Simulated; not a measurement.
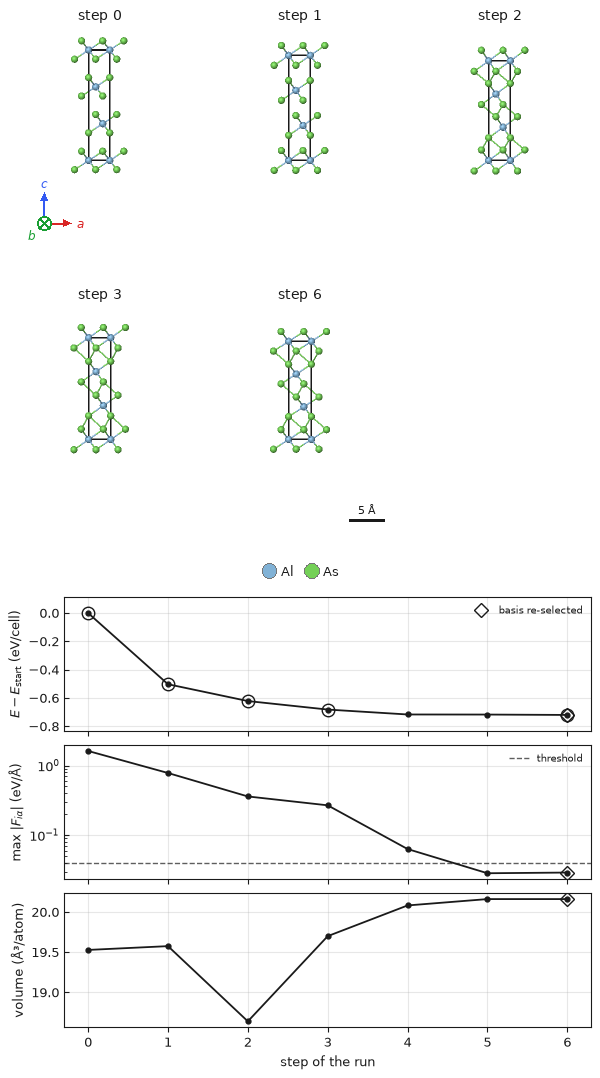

Frames of a relaxation of a crystal of AlAs$_{2}$ (built on the cadmium chloride_166 type) (coarse preliminary run), marked on the history of the run. A ball-and-stick model of the conventional cell (3 times the calculation's cell), seen along the b axis. Lengths and directions refer to the drawn axes.

Case: cadmium chloride type (R-3m, No. 166).

The calculation used DFT PBE, scalar-relativistic, plane waves, PAW.

Input file:
```yaml
crystal:
  lattice:
    - [1.775783402, 1.0252490251, 5.3633201422]
    - [-1.775783402, 1.0252490251, 5.3633201422]
    - [0.0, -2.0504980503, 5.3633201422]
  atoms:
    - { symbol: Al, position: [0.0, 0.0, 0.0] }
    - { symbol: As, position: [0.75, 0.75, 0.75] }
    - { symbol: As, position: [0.25, 0.25, 0.25] }
basis:
  ecutwfc: 420
kpoints:
  mp_grid: { grid: [6, 6, 6] }
hamiltonian:
  xc: pbe
scf:
  occupations: { method: gaussian, width: 0.1 }
  lower_state_search: "off"
output:
  forces: true
  stress: true
  eigenvalues: true
relax:
  adjacent_minimum: "off"
  f_tol: 0.04
  max_steps: 70
  cell: { stress_tol: 0.4 }
```

Run as
```bash
dft run input.yaml --threads 1 --pin off --max-ram 2560MiB --backend cpu --events-out ev --progress --plain --runs-dir out
```

What happens along the run?

Answer. Over 5 accepted moves (6 points after the start) the energy falls by 0.719 eV per cell of the calculation. Largest force component: 1.6 eV/Å at the start, 0.029 eV/Å at the end. Pressure: 10.73 GPa at the start and 0.04 GPa at the end. The SCF was repeated once at an unchanged geometry on a basis and grid sized afresh for the cell, which shifted the energy by 2.7 meV per cell of the calculation at most. The largest moves relative to the cell, 0.23 Å, are those of As2 and As3. As3 goes along −c. Al stays in place. The drawn cell changes as follows: a = b 3.552 → 3.829 Å (+7.8 %), c 16.090 → 14.292 Å (−11.2 %); the volume changes by +3.2 %. Near-neighbour distances that change, for instance: As2–As3 3.376 → 2.924 Å, Al1–As2 2.450 → 2.630 Å. The space group stays R-3m (No. 166). Cost: 18 s on 1 thread of Intel(R) Xeon(R) Platinum 8259CL CPU @ 2.50GHz (Skylake/Cascade Lake), on a shared host, peak memory 0.42 GiB. Energy changes below include the shifts from bases selected anew. From step 0 to 1: As atoms move most (0.17 Å), volume +0.2 %, energy −0.502 eV per cell of the calculation. From step 1 to 2: As atoms move most (0.17 Å), volume −4.8 %, energy −0.119 eV per cell of the calculation. From step 2 to 3: As atoms move most (0.08 Å), volume +5.7 %, energy −60.0 meV per cell of the calculation. From step 3 to 6: As atoms move most (0.02 Å), volume +2.3 %, energy −38.0 meV per cell of the calculation.
